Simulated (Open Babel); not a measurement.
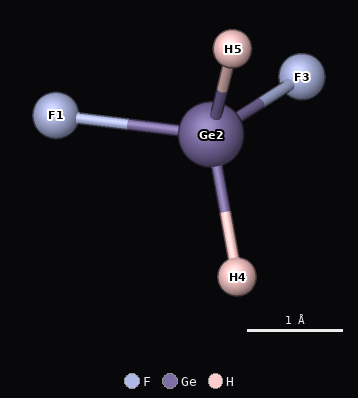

The input geometry (ball-and-stick view, seen at a tilt; atoms are numbered from 1 in the order of the input). Sticks mark near contacts.

## GeH$_{2}$F$_{2}$: symmetry calculation

The run: symmetry calculation of GeH$_{2}$F$_{2}$, SMILES [F][GeH2][F]. Method and program: molecular mechanics, charge models and file handling by Open Babel (Open Babel 3.2.1).

The geometry comes from this level: PBE0-D4/def2-TZVP.

## The program's output
```
Point Group: C2v

  5  4  0  0  0  0  0  0  0  0999 V2000
   -0.5826    0.2433    1.5341 F   0  0  0  0  0  0  0  0  0  0  0  0
    0.0930   -0.0565   -0.0239 Ge  0  0  0  0  0  0  0  0  0  0  0  0
   -0.9845    0.7090   -1.1314 F   0  0  0  0  0  0  0  0  0  0  0  0
    0.0373   -1.5614   -0.2784 H   0  0  0  0  0  0  0  0  0  0  0  0
    1.4366    0.6658   -0.1003 H   0  0  0  0  0  0  0  0  0  0  0  0
  2  1  1  0  0  0  0
  3  2  1  0  0  0  0
  4  2  1  0  0  0  0
  5  2  1  0  0  0  0
M  END
$$$$
```

This output came from the following input.

## Input file (mol.sdf)
```

     RDKit          3D

  5  4  0  0  0  0  0  0  0  0999 V2000
   -0.5726    0.2285    1.5258 F   0  0  0  0  0  0  0  0  0  0  0  0
    0.1030   -0.0713   -0.0322 Ge  0  0  0  0  0  4  0  0  0  0  0  0
   -0.9745    0.6942   -1.1397 F   0  0  0  0  0  0  0  0  0  0  0  0
    0.0473   -1.5762   -0.2867 H   0  0  0  0  0  0  0  0  0  0  0  0
    1.4466    0.6510   -0.1086 H   0  0  0  0  0  0  0  0  0  0  0  0
  2  1  1  0
  3  2  1  0
  4  2  1  0
  5  2  1  0
M  END
$$$$
```

Run as:
```bash
obsym mol.sdf
```

## Key numbers

| quantity | value |
| --- | --- |
| outcome | converged |
| hardware | 1 thread of AMD EPYC (Zen 5), 128 GiB of memory available, shared host |
| peak memory | 0.07 GiB |

Cost: the Open Babel run behind this (5 atoms in its input) took 0.02 s (wall time) on one thread of AMD EPYC 9R45 (Zen 5). The machine was shared with other jobs, which can slow a run.
